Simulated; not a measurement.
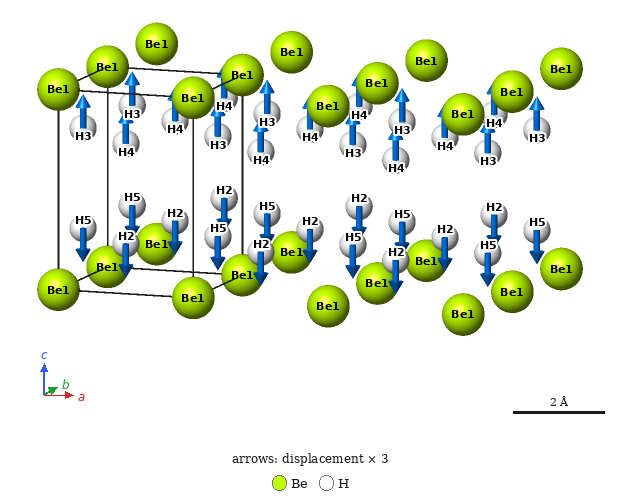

A relaxation of crystalline BeH4 (a generated structure, set up in P4/mmm) (coarse preliminary run). The starting structure is drawn; blue arrows show the displacements (the part carried along by the change of the cell is left out), magnified 3 times.

The picture is a ball-and-stick view of the cell of the calculation, repeated 3 × 2 × 1 with one cell outlined, seen slightly off an axis.

These are results of DFT PBE, scalar-relativistic, plane waves, PAW, not measurements.

Input
```yaml
crystal:
  lattice:
    - [3.16474075, 0.0, 0.0]
    - [0.0, 3.16474075, 0.0]
    - [0.0, 0.0, 4.47561929]
  atoms:
    - { symbol: Be, position: [0.0, 0.0, 0.0] }
    - { symbol: H, position: [0.5, 0.0, 0.25] }
    - { symbol: H, position: [0.0, 0.5, 0.75] }
    - { symbol: H, position: [0.5, 0.0, 0.75] }
    - { symbol: H, position: [0.0, 0.5, 0.25] }
basis:
  ecutwfc: 420
kpoints:
  mp_grid: { grid: [6, 6, 4] }
hamiltonian:
  xc: pbe
scf:
  occupations: { method: gaussian, width: 0.1 }
  lower_state_search: "off"
output:
  forces: true
  stress: true
  eigenvalues: true
relax:
  adjacent_minimum: "off"
  f_tol: 0.04
  max_steps: 70
  cell: { stress_tol: 0.4 }
```

Run as
```bash
dft run input.yaml --threads 1 --pin off --max-ram 2048MiB --backend cpu --events-out ev --progress --plain --runs-dir out
```

### Describe the change and its energy.

After 14 accepted moves (16 points after the start) the energy has fallen by 414 meV per atom. The largest force component goes from 0.77 to 0.0034 eV/Å. The pressure goes from −19.34 to −0.02 GPa. The line search rejected the trial step at point 6 of the run. At 1 point the geometry stayed and the basis and grid were re-selected for the new cell (energy shift of 0.2 meV per atom at most each time). The largest moves relative to the cell, 0.25 Å, are those of H2, H3, H4 and H5. H3 goes along +c. Be stays in place. The drawn cell changes as follows: a = b 3.165 → 2.448 Å (−22.7 %), c 4.476 → 5.055 Å (+12.9 %); the volume changes by −32.4 %. Among the contacts that change: Be1–H2 1.938 → 1.586 Å. New bonds form: Be1–H2 (1.94 → 1.59 Å), Be1–H3 (1.94 → 1.59 Å), Be1–H4 (1.94 → 1.59 Å), Be1–H5 (1.94 → 1.59 Å). The space group stays P4/mmm (No. 123).

Timing: the PBE cell relaxation behind this (5 atoms in its input) needed 13 s (wall time) on one thread of Arm Neoverse V2, with a peak memory of 0.28 GiB. The host was shared, and the program was a development build.
